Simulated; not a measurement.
# Zr$_{4}$H$_{4}$O$_{10}$: single-point calculation

- system: Zr$_{4}$H$_{4}$O$_{10}$, multiplicity 2
- method: UKS B3LYP5/def2-TZVP

The geometry comes from this level: PBE-D4/def2-SVP.

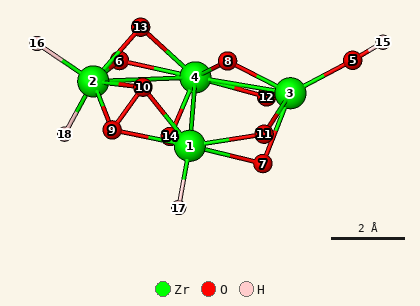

Fig. 1: The structure (ball-and-stick view, seen at a tilt; atoms are numbered from 1 in the order of the input). Sticks mark near contacts. Bond lengths as drawn: H–O 0.97 Å, H–Zr 1.86 to 1.92 Å, O–O 1.44 Å, O–Zr 1.93 to 2.28 Å and Zr–Zr 3.01 to 3.23 Å.

### What the run reported

```csv
quantity,value
outcome,refused by the program
hardware,"4 threads of Intel Xeon, 31 GiB of memory available, shared host"
```

A setting was made wrong on purpose: the charge and multiplicity don't fit the number of electrons. The program refused the input: “a molecule whose nuclei and cores have a total charge of 132 cannot have a net charge of 0 together with 1 unpaired electrons”

### The input
```yaml
crystal:
  periodic: [false, false, false]
  atoms:
    - {symbol: Zr, position_ang: [-1.184504, -0.802855, -0.802334]}
    - {symbol: Zr, position_ang: [-1.524076, 2.322013, 0.389692]}
    - {symbol: Zr, position_ang: [1.810126, -1.933447, 0.099916]}
    - {symbol: Zr, position_ang: [1.366811, 1.042571, -0.072529]}
    - {symbol: O, position_ang: [2.905890, -3.231803, 1.070400]}
    - {symbol: O, position_ang: [0.558439, 3.060064, 0.149275]}
    - {symbol: O, position_ang: [0.372019, -2.129060, -1.475673]}
    - {symbol: O, position_ang: [0.801487, -0.525559, 1.006354]}
    - {symbol: O, position_ang: [-2.690601, 0.722846, -0.253881]}
    - {symbol: O, position_ang: [-1.888747, 0.297290, 0.870205]}
    - {symbol: O, position_ang: [-0.309051, -2.702998, -0.236581]}
    - {symbol: O, position_ang: [2.707714, -0.390795, -0.701220]}
    - {symbol: O, position_ang: [0.348750, 2.163748, 1.441458]}
    - {symbol: O, position_ang: [-0.108954, 0.739069, -1.276083]}
    - {symbol: H, position_ang: [3.467455, -3.838515, 1.585031]}
    - {symbol: H, position_ang: [-2.521233, 3.507126, 1.520498]}
    - {symbol: H, position_ang: [-2.420145, -1.409563, -2.080262]}
    - {symbol: H, position_ang: [-1.803002, 3.087851, -1.287758]}
basis:
  gaussian: {orbitals: def2-TZVP}
magnetization: {spin_polarized: true, initial_magnetization: 1}
hamiltonian: {xc: {name: B3LYP5}}
scf: {omitted_lower_state_checks: [starts]}
```

Run as:
```bash
dft run in.yaml --threads 4 --pin off --events-out ev --progress --plain --max-ram 6963MiB
```

### What the program printed
```
Error: a molecule whose nuclei and cores have a total charge of 132 cannot have a net charge of 0 together with 1 unpaired electrons
```

The run behind this (18 atoms in its input) lasted 0.05 s of wall time on 4 threads of Intel Xeon Platinum 8488C. The machine was shared, so the time is rough. The program was a development build.
